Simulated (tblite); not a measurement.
## Run report: C6H6F2, geometry relaxation

C6H6F2, SMILES CC1=CC=CC1(F)F, computed with GFN2-xTB geometry optimisation, gas phase (tblite 0.8.0).

It belongs to a series of runs on one base structure; here: constitutional isomer.

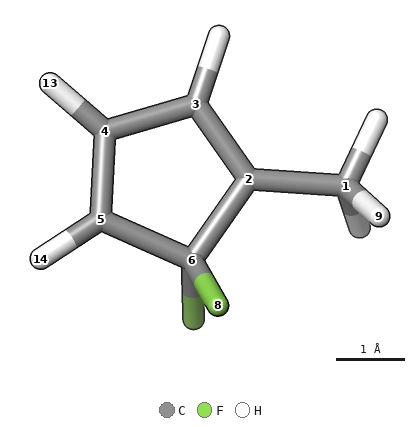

**Figure 1.** The starting structure (stick view, seen at a tilt; atoms are numbered from 1 in the order of the input).

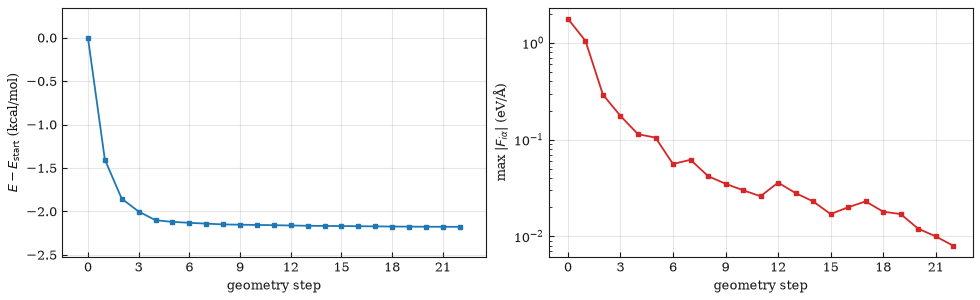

**Figure 2.** Progress of the relaxation, step by step (steps are counted from 0).

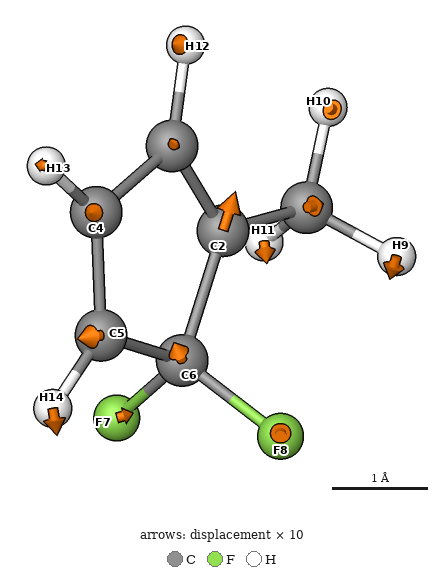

**Figure 3.** The starting structure with the displacements as orange arrows, magnified 10 times (ball-and-stick view, seen at a tilt). The two geometries are laid on each other by the best rigid fit. The largest move after the best rigid fit is that of C2, 0.045 Å. By element the largest moves are C 0.045 Å, H 0.031 Å, F 0.027 Å. Distances before and after: C2–C6 1.495 → 1.527 Å, C3–C4 1.436 → 1.464 Å, C2–C3 1.362 → 1.336 Å, C1–C2 1.466 → 1.480 Å. Among the angles that change: C4–C5–H14 126.7° → 129.8°, C1–C2–C3 128.7° → 131.4°, F7–C6–F8 107.6° → 104.9°. After 22 geometry steps the energy has fallen by 2.18 kcal/mol. Largest force component: 1.8 eV/Å at the start, 0.008 eV/Å at the end. (Atoms are counted from 1 in the order of the input.)

These pictures come from the run below.

## Input file
```
{"job": {"kind": "relax", "xc": "GFN2-xTB", "basis": "xTB"}, "charge": 0, "multiplicity": 1}
C     -1.900100    -0.329400    -0.346400
C     -0.464800    -0.216300    -0.069000
C      0.410400    -1.193300     0.297700
C      1.712600    -0.610400     0.460400
C      1.656800     0.698200     0.230400
C      0.256000     1.091700    -0.143600
F      0.200200     1.634400    -1.386900
F     -0.237800     2.010700     0.727800
H     -2.476800     0.298500     0.344400
H     -2.268300    -1.357500    -0.232800
H     -2.124100    -0.004600    -1.370800
H      0.169000    -2.239400     0.434100
H      2.584800    -1.179200     0.763700
H      2.481400     1.396100     0.268800
```

The first line tells a small driver script what to run in tblite; the rest is the geometry in Å.

Launch command:
```bash
OMP_NUM_THREADS=1 python <driver script> task.json out
```

## The program's output
```
step      E/eV     max force
  0    -689.14754    1.830
  1    -689.20838    1.149
  2    -689.22790    0.341
  3    -689.23431    0.204
  4    -689.23864    0.119
  5    -689.23948    0.113
  6    -689.23994    0.071
  7    -689.24035    0.067
  8    -689.24075    0.045
  9    -689.24089    0.038
 10    -689.24101    0.032
 11    -689.24113    0.033
 12    -689.24128    0.038
 13    -689.24141    0.030
 14    -689.24151    0.027
 15    -689.24157    0.021
 16    -689.24164    0.021
 17    -689.24172    0.025
 18    -689.24180    0.019
 19    -689.24186    0.018
 20    -689.24190    0.015
 21    -689.24193    0.011
 22    -689.24195    0.009
```

## Trajectory as extended XYZ (Å, eV, eV/Å), 16 of the 23 frames kept, from step=0 to step=22
```
14
Properties=species:S:1:pos:R:3:forces:R:3 step=0 energy=-689.14754
C    -1.9001   -0.3294   -0.3464   -0.8910  -0.2180  -0.1210
C    -0.4648   -0.2163   -0.0690    0.1140  -1.7770   0.4230
C     0.4104   -1.1933    0.2977   -1.4590   0.4940  -0.4660
C     1.7126   -0.6104    0.4604    0.8130  -0.1260   0.3450
C     1.6568    0.6982    0.2304    1.1490   0.4000   0.0290
C     0.2560    1.0917   -0.1436    0.6090  -0.0370   0.1620
F     0.2002    1.6344   -1.3869   -0.1550   0.2750  -0.0640
F    -0.2378    2.0107    0.7278   -0.2150   0.2200  -0.1280
H    -2.4768    0.2985    0.3444    0.1340   0.0270  -0.1850
H    -2.2683   -1.3575   -0.2328    0.2660   0.2310  -0.0230
H    -2.1241   -0.0046   -1.3708    0.0560   0.0550   0.2220
H     0.1690   -2.2394    0.4341    0.0710   0.2960  -0.0420
H     2.5848   -1.1792    0.7637   -0.2020   0.2060  -0.1280
H     2.4814    1.3961    0.2688   -0.2900  -0.0440  -0.0240
14
Properties=species:S:1:pos:R:3:forces:R:3 step=1 energy=-689.20838
C    -1.9129   -0.3325   -0.3482   -0.1970  -0.0770  -0.0090
C    -0.4632   -0.2417   -0.0630   -1.0530   0.3950  -0.2350
C     0.3896   -1.1863    0.2911    0.5860  -0.7420   0.2170
C     1.7242   -0.6122    0.4654   -0.2560   0.4760  -0.0270
C     1.6732    0.7039    0.2308    0.2900  -0.5610   0.0550
C     0.2647    1.0912   -0.1413    0.3430  -0.2400   0.1160
F     0.1980    1.6383   -1.3878   -0.1250   0.1240   0.1190
F    -0.2409    2.0138    0.7259   -0.1170   0.0400  -0.2060
H    -2.4748    0.2989    0.3418    0.0460   0.0860  -0.0780
H    -2.2645   -1.3542   -0.2331    0.0440  -0.0560  -0.0110
H    -2.1233   -0.0038   -1.3676    0.0240   0.0740   0.0780
H     0.1700   -2.2352    0.4335    0.0260   0.2150  -0.0400
H     2.5819   -1.1762    0.7619    0.1600  -0.0960   0.0170
H     2.4773    1.3955    0.2685    0.2290   0.3610   0.0040
14
Properties=species:S:1:pos:R:3:forces:R:3 step=3 energy=-689.23431
C    -1.9225   -0.3347   -0.3492   -0.0760  -0.0210   0.0020
C    -0.4790   -0.2437   -0.0641    0.1200  -0.0410   0.0600
C     0.3941   -1.1920    0.2918   -0.0960   0.0770  -0.0390
C     1.7216   -0.6099    0.4680    0.0390  -0.0600   0.0700
C     1.6840    0.6985    0.2307    0.1000  -0.0060  -0.0270
C     0.2734    1.0845   -0.1383   -0.0340  -0.0730  -0.0030
F     0.1945    1.6422   -1.3835   -0.0370   0.0200   0.1540
F    -0.2440    2.0149    0.7191   -0.0040  -0.0520  -0.1610
H    -2.4740    0.3020    0.3393   -0.0630   0.1040  -0.0160
H    -2.2632   -1.3564   -0.2335   -0.0550  -0.1250  -0.0080
H    -2.1231   -0.0012   -1.3654   -0.0460   0.0760  -0.0290
H     0.1707   -2.2323    0.4329    0.0210  -0.0360   0.0030
H     2.5845   -1.1773    0.7614    0.0270  -0.0390  -0.0100
H     2.4824    1.4050    0.2685    0.1030   0.1760   0.0030
14
Properties=species:S:1:pos:R:3:forces:R:3 step=4 energy=-689.23864
C    -1.9278   -0.3359   -0.3495    0.0620  -0.0140   0.0260
C    -0.4809   -0.2455   -0.0628    0.0540   0.0180   0.0130
C     0.3933   -1.1912    0.2910   -0.0550  -0.0500   0.0150
C     1.7214   -0.6115    0.4708    0.1140  -0.0110   0.0340
C     1.6902    0.6970    0.2298    0.0610   0.0890  -0.0130
C     0.2753    1.0801   -0.1374   -0.0360   0.0060  -0.0160
F     0.1924    1.6441   -1.3778   -0.0090  -0.0090   0.0490
F    -0.2451    2.0138    0.7124    0.0010  -0.0380  -0.0490
H    -2.4755    0.3059    0.3380   -0.0690   0.0600  -0.0170
H    -2.2643   -1.3606   -0.2338   -0.0660  -0.0490  -0.0150
H    -2.1243    0.0017   -1.3655   -0.0520   0.0450  -0.0200
H     0.1714   -2.2327    0.4328    0.0250  -0.0160   0.0000
H     2.5862   -1.1787    0.7611    0.0000  -0.0500  -0.0030
H     2.4871    1.4132    0.2686   -0.0300   0.0180  -0.0030
14
Properties=species:S:1:pos:R:3:forces:R:3 step=6 energy=-689.23994
C    -1.9280   -0.3366   -0.3488    0.0050   0.0060   0.0040
C    -0.4801   -0.2457   -0.0619   -0.0040  -0.0080  -0.0020
C     0.3929   -1.1919    0.2915    0.0560  -0.0270   0.0350
C     1.7240   -0.6112    0.4724    0.0350   0.0050  -0.0030
C     1.6936    0.6979    0.2292   -0.0120   0.0200   0.0010
C     0.2756    1.0784   -0.1374    0.0200   0.0070  -0.0010
F     0.1912    1.6445   -1.3746   -0.0010  -0.0060  -0.0350
F    -0.2457    2.0123    0.7087   -0.0150  -0.0020   0.0260
H    -2.4784    0.3091    0.3365   -0.0230  -0.0010  -0.0410
H    -2.2670   -1.3633   -0.2346   -0.0330   0.0380  -0.0170
H    -2.1266    0.0043   -1.3657   -0.0240   0.0090   0.0330
H     0.1725   -2.2339    0.4328    0.0240  -0.0050   0.0020
H     2.5873   -1.1816    0.7610    0.0010  -0.0380   0.0010
H     2.4879    1.4172    0.2686   -0.0320   0.0040  -0.0050
14
Properties=species:S:1:pos:R:3:forces:R:3 step=7 energy=-689.24035
C    -1.9275   -0.3366   -0.3484   -0.0140   0.0100  -0.0030
C    -0.4791   -0.2461   -0.0616   -0.0210  -0.0180  -0.0020
C     0.3939   -1.1923    0.2925    0.0620  -0.0060   0.0250
C     1.7257   -0.6105    0.4726    0.0030  -0.0270  -0.0020
C     1.6939    0.6984    0.2292   -0.0080   0.0120   0.0030
C     0.2759    1.0784   -0.1375    0.0130  -0.0030   0.0020
F     0.1909    1.6444   -1.3748    0.0010  -0.0070  -0.0340
F    -0.2462    2.0118    0.7085   -0.0130   0.0010   0.0270
H    -2.4799    0.3100    0.3351   -0.0050  -0.0110  -0.0350
H    -2.2687   -1.3631   -0.2352   -0.0210   0.0480  -0.0130
H    -2.1279    0.0052   -1.3650   -0.0080   0.0020   0.0340
H     0.1734   -2.2346    0.4329    0.0290   0.0040   0.0040
H     2.5877   -1.1834    0.7611    0.0000  -0.0190  -0.0020
H     2.4872    1.4181    0.2684   -0.0180   0.0140  -0.0050
14
Properties=species:S:1:pos:R:3:forces:R:3 step=9 energy=-689.24089
C    -1.9274   -0.3362   -0.3480   -0.0080   0.0090  -0.0060
C    -0.4781   -0.2479   -0.0609   -0.0140  -0.0070   0.0020
C     0.3970   -1.1927    0.2947   -0.0010   0.0090  -0.0080
C     1.7285   -0.6102    0.4729   -0.0150  -0.0230   0.0000
C     1.6945    0.6990    0.2293    0.0010  -0.0060   0.0040
C     0.2765    1.0780   -0.1377   -0.0140  -0.0160   0.0030
F     0.1906    1.6436   -1.3759    0.0050  -0.0180   0.0000
F    -0.2474    2.0107    0.7090    0.0000  -0.0100   0.0070
H    -2.4825    0.3112    0.3317    0.0100  -0.0010   0.0030
H    -2.2726   -1.3609   -0.2368   -0.0130   0.0220  -0.0030
H    -2.1302    0.0069   -1.3629    0.0160   0.0050  -0.0030
H     0.1765   -2.2355    0.4334    0.0350   0.0100   0.0110
H     2.5885   -1.1871    0.7611    0.0010   0.0120  -0.0060
H     2.4855    1.4207    0.2679   -0.0040   0.0150  -0.0040
14
Properties=species:S:1:pos:R:3:forces:R:3 step=10 energy=-689.24101
C    -1.9276   -0.3359   -0.3480    0.0000   0.0070  -0.0040
C    -0.4783   -0.2486   -0.0606   -0.0030   0.0010   0.0020
C     0.3977   -1.1927    0.2950   -0.0210   0.0030  -0.0120
C     1.7289   -0.6106    0.4730   -0.0050   0.0040  -0.0020
C     1.6947    0.6988    0.2295   -0.0010  -0.0060   0.0020
C     0.2762    1.0774   -0.1377   -0.0090  -0.0120   0.0040
F     0.1906    1.6430   -1.3762    0.0040  -0.0200   0.0100
F    -0.2477    2.0101    0.7094    0.0030  -0.0140  -0.0010
H    -2.4829    0.3114    0.3309    0.0080   0.0080   0.0160
H    -2.2739   -1.3597   -0.2373   -0.0150   0.0040   0.0000
H    -2.1304    0.0075   -1.3624    0.0170   0.0090  -0.0180
H     0.1782   -2.2354    0.4337    0.0300   0.0000   0.0120
H     2.5887   -1.1877    0.7609    0.0020   0.0120  -0.0050
H     2.4850    1.4218    0.2677   -0.0090   0.0040  -0.0030
14
Properties=species:S:1:pos:R:3:forces:R:3 step=12 energy=-689.24128
C    -1.9281   -0.3346   -0.3485    0.0010   0.0020  -0.0010
C    -0.4792   -0.2498   -0.0601    0.0110   0.0030   0.0020
C     0.3983   -1.1926    0.2951   -0.0180  -0.0150  -0.0050
C     1.7291   -0.6113    0.4729    0.0100   0.0360  -0.0050
C     1.6947    0.6984    0.2299   -0.0090   0.0040  -0.0030
C     0.2755    1.0755   -0.1372    0.0080   0.0030   0.0050
F     0.1909    1.6402   -1.3763   -0.0030  -0.0130   0.0140
F    -0.2482    2.0081    0.7101    0.0000  -0.0080  -0.0080
H    -2.4830    0.3126    0.3304    0.0050   0.0220   0.0220
H    -2.2777   -1.3568   -0.2383   -0.0130  -0.0180   0.0000
H    -2.1294    0.0093   -1.3626    0.0160   0.0140  -0.0260
H     0.1839   -2.2355    0.4354    0.0050  -0.0240   0.0090
H     2.5893   -1.1881    0.7602    0.0020   0.0080  -0.0040
H     2.4832    1.4242    0.2670   -0.0150  -0.0140  -0.0010
14
Properties=species:S:1:pos:R:3:forces:R:3 step=13 energy=-689.24141
C    -1.9286   -0.3338   -0.3488   -0.0020   0.0000   0.0000
C    -0.4796   -0.2504   -0.0598    0.0100  -0.0060   0.0020
C     0.3984   -1.1928    0.2949   -0.0010  -0.0200   0.0030
C     1.7293   -0.6111    0.4727    0.0090   0.0280  -0.0040
C     1.6945    0.6983    0.2301   -0.0110   0.0090  -0.0040
C     0.2752    1.0744   -0.1368    0.0090   0.0070   0.0040
F     0.1910    1.6382   -1.3761   -0.0070  -0.0040   0.0060
F    -0.2485    2.0068    0.7104   -0.0050   0.0010  -0.0060
H    -2.4828    0.3136    0.3306    0.0070   0.0210   0.0130
H    -2.2801   -1.3555   -0.2389   -0.0080  -0.0150  -0.0020
H    -2.1283    0.0106   -1.3634    0.0140   0.0130  -0.0150
H     0.1872   -2.2360    0.4366   -0.0090  -0.0280   0.0050
H     2.5896   -1.1880    0.7596    0.0010   0.0080  -0.0040
H     2.4818    1.4252    0.2665   -0.0090  -0.0140   0.0010
14
Properties=species:S:1:pos:R:3:forces:R:3 step=15 energy=-689.24157
C    -1.9291   -0.3329   -0.3491    0.0020  -0.0010   0.0020
C    -0.4797   -0.2516   -0.0593    0.0010  -0.0170   0.0040
C     0.3987   -1.1939    0.2949    0.0140  -0.0120   0.0090
C     1.7296   -0.6103    0.4724   -0.0030  -0.0080   0.0000
C     1.6937    0.6988    0.2301   -0.0050   0.0040  -0.0010
C     0.2750    1.0735   -0.1362   -0.0080   0.0000  -0.0010
F     0.1908    1.6360   -1.3757   -0.0110   0.0070  -0.0060
F    -0.2491    2.0055    0.7105   -0.0110   0.0100  -0.0020
H    -2.4819    0.3157    0.3315    0.0140   0.0080  -0.0080
H    -2.2830   -1.3545   -0.2397    0.0000   0.0060  -0.0060
H    -2.1262    0.0127   -1.3646    0.0100   0.0060   0.0120
H     0.1905   -2.2379    0.4381   -0.0140  -0.0130  -0.0010
H     2.5900   -1.1872    0.7588    0.0040   0.0090  -0.0030
H     2.4801    1.4258    0.2661    0.0070   0.0000   0.0020
14
Properties=species:S:1:pos:R:3:forces:R:3 step=16 energy=-689.24164
C    -1.9293   -0.3326   -0.3491    0.0080  -0.0020   0.0030
C    -0.4796   -0.2526   -0.0589   -0.0020  -0.0130   0.0040
C     0.3991   -1.1948    0.2952    0.0100  -0.0040   0.0070
C     1.7297   -0.6099    0.4723   -0.0070  -0.0200   0.0010
C     1.6932    0.6991    0.2300    0.0000  -0.0020   0.0010
C     0.2747    1.0732   -0.1360   -0.0150  -0.0050  -0.0030
F     0.1904    1.6353   -1.3757   -0.0120   0.0060  -0.0070
F    -0.2496    2.0054    0.7104   -0.0120   0.0080  -0.0020
H    -2.4812    0.3169    0.3317    0.0160   0.0010  -0.0140
H    -2.2841   -1.3542   -0.2401    0.0010   0.0140  -0.0060
H    -2.1251    0.0136   -1.3649    0.0080   0.0020   0.0190
H     0.1911   -2.2391    0.4387   -0.0110  -0.0010  -0.0040
H     2.5903   -1.1866    0.7584    0.0070   0.0090  -0.0020
H     2.4796    1.4259    0.2660    0.0100   0.0050   0.0020
14
Properties=species:S:1:pos:R:3:forces:R:3 step=18 energy=-689.24180
C    -1.9289   -0.3320   -0.3490    0.0150  -0.0010   0.0030
C    -0.4792   -0.2555   -0.0579    0.0000   0.0070   0.0030
C     0.4002   -1.1973    0.2962   -0.0090   0.0110  -0.0010
C     1.7299   -0.6097    0.4719   -0.0030  -0.0170   0.0040
C     1.6921    0.6995    0.2301    0.0040  -0.0120   0.0040
C     0.2733    1.0721   -0.1356   -0.0090  -0.0080  -0.0020
F     0.1884    1.6338   -1.3758   -0.0140  -0.0030   0.0020
F    -0.2518    2.0051    0.7099   -0.0110  -0.0070  -0.0070
H    -2.4785    0.3200    0.3313    0.0110  -0.0060  -0.0110
H    -2.2872   -1.3524   -0.2417   -0.0020   0.0130  -0.0030
H    -2.1219    0.0164   -1.3645    0.0050   0.0000   0.0150
H     0.1925   -2.2422    0.4399   -0.0020   0.0180  -0.0060
H     2.5916   -1.1847    0.7572    0.0130   0.0040   0.0000
H     2.4787    1.4264    0.2659    0.0020   0.0010   0.0010
14
Properties=species:S:1:pos:R:3:forces:R:3 step=19 energy=-689.24186
C    -1.9284   -0.3318   -0.3489    0.0110   0.0000   0.0010
C    -0.4791   -0.2567   -0.0573    0.0030   0.0130   0.0020
C     0.4006   -1.1982    0.2967   -0.0100   0.0110  -0.0030
C     1.7300   -0.6100    0.4719    0.0030  -0.0050   0.0040
C     1.6917    0.6994    0.2302    0.0030  -0.0100   0.0020
C     0.2725    1.0714   -0.1355    0.0020  -0.0040  -0.0010
F     0.1872    1.6330   -1.3759   -0.0130  -0.0080   0.0040
F    -0.2531    2.0048    0.7095   -0.0090  -0.0130  -0.0080
H    -2.4770    0.3213    0.3308    0.0050  -0.0030  -0.0030
H    -2.2887   -1.3512   -0.2425   -0.0030   0.0050   0.0000
H    -2.1204    0.0177   -1.3640    0.0040   0.0010   0.0040
H     0.1932   -2.2431    0.4403   -0.0020   0.0170  -0.0050
H     2.5925   -1.1839    0.7567    0.0120   0.0000   0.0010
H     2.4783    1.4267    0.2658   -0.0050  -0.0060   0.0010
14
Properties=species:S:1:pos:R:3:forces:R:3 step=21 energy=-689.24193
C    -1.9275   -0.3314   -0.3488   -0.0030   0.0030  -0.0020
C    -0.4789   -0.2573   -0.0566    0.0040   0.0060  -0.0010
C     0.4008   -1.1986    0.2971    0.0030   0.0030   0.0000
C     1.7302   -0.6105    0.4720    0.0080   0.0080   0.0020
C     1.6914    0.6989    0.2304    0.0000   0.0000  -0.0010
C     0.2718    1.0705   -0.1353    0.0090   0.0020   0.0010
F     0.1853    1.6317   -1.3758   -0.0070  -0.0080   0.0000
F    -0.2549    2.0038    0.7089   -0.0060  -0.0090   0.0000
H    -2.4753    0.3225    0.3302   -0.0030   0.0030   0.0080
H    -2.2905   -1.3497   -0.2433    0.0000  -0.0050   0.0030
H    -2.1185    0.0191   -1.3633    0.0020   0.0030  -0.0100
H     0.1938   -2.2432    0.4405   -0.0060   0.0050  -0.0030
H     2.5941   -1.1830    0.7562    0.0040  -0.0030   0.0010
H     2.4776    1.4267    0.2658   -0.0050  -0.0080   0.0010
14
Properties=species:S:1:pos:R:3:forces:R:3 step=22 energy=-689.24195
C    -1.9273   -0.3312   -0.3488   -0.0050   0.0030  -0.0020
C    -0.4788   -0.2572   -0.0565    0.0010  -0.0010  -0.0010
C     0.4009   -1.1985    0.2971    0.0070   0.0000   0.0010
C     1.7304   -0.6106    0.4721    0.0060   0.0050   0.0010
C     1.6913    0.6987    0.2304    0.0000   0.0030  -0.0020
C     0.2718    1.0703   -0.1353    0.0040   0.0020   0.0010
F     0.1846    1.6312   -1.3758   -0.0030  -0.0060  -0.0030
F    -0.2555    2.0033    0.7087   -0.0040  -0.0040   0.0040
H    -2.4749    0.3228    0.3303   -0.0040   0.0030   0.0070
H    -2.2908   -1.3494   -0.2434    0.0020  -0.0030   0.0030
H    -2.1180    0.0195   -1.3634    0.0010   0.0030  -0.0080
H     0.1937   -2.2430    0.4404   -0.0060   0.0010  -0.0020
H     2.5946   -1.1828    0.7561    0.0010  -0.0030   0.0010
H     2.4773    1.4265    0.2658    0.0000  -0.0030   0.0010
```

## Summary

```json
{"quantity": "outcome", "value": "converged"}
{"quantity": "total energy", "value": "−689.2419 eV"}
{"quantity": "hardware", "value": "1 CPU thread, shared host"}
{"quantity": "peak memory", "value": "0.18 GiB"}
```

Cost: the GFN2-xTB geometry optimisation behind this (14 atoms in its input) needed 0.09 s of wall time on one thread of Arm Neoverse V2. The machine was shared with other jobs, which can slow a run.
